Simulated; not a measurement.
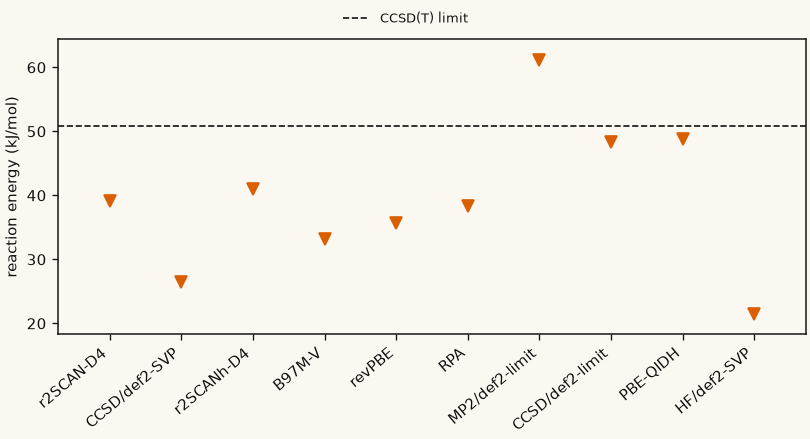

Electronic reaction energy of CH₃ClZn (Cl[CH2][ZnH]) + HF (F) → CH₃FZn (F[CH2][ZnH]) + HCl (Cl) (SMILES in brackets) at several levels (functionals in def2-TZVPP unless a basis is named), isolated molecules at PBE0-D4 triple-zeta geometries, minima by their frequencies, no zero-point or thermal terms. The line is frozen-core CCSD(T) at the basis limit (MP2 extrapolated from triple and quadruple zeta, plus CCSD(T) less MP2 in a smaller set). Choice of cores on heavy atoms: Zn/Cu 3s3p. RPA and PBE-QIDH hold a correlation term that converges slowly with the basis, so part of the distance to the limit is basis error. No dispersion term is added to revPBE and PBE-QIDH. The distance of CCSD/def2-SVP and HF/def2-SVP to the limit includes basis error. The limit lies 6.1 kJ/mol from CCSD(T)/def2-TZVPP, so the line itself is uncertain by a part of that.

What range do the values span, the line included?

From 21.5 kJ/mol (HF/def2-SVP) to 61.2 kJ/mol (MP2/def2-limit).

Give the values.

| level | kJ/mol | less CCSD(T) limit |
| --- | --- | --- |
| r2SCAN-D4 | 39.2 | −11.6 |
| CCSD/def2-SVP | 26.5 | −24.3 |
| r2SCANh-D4 | 41.0 | −9.8 |
| B97M-V | 33.1 | −17.7 |
| revPBE | 35.6 | −15.2 |
| RPA | 38.3 | −12.5 |
| MP2/def2-limit | 61.2 | 10.4 |
| CCSD/def2-limit | 48.3 | −2.5 |
| PBE-QIDH | 48.8 | −2.0 |
| HF/def2-SVP | 21.5 | −29.3 |
| CCSD(T) limit | 50.8 | 0.0 |

Note: no scalar relativity up to krypton.
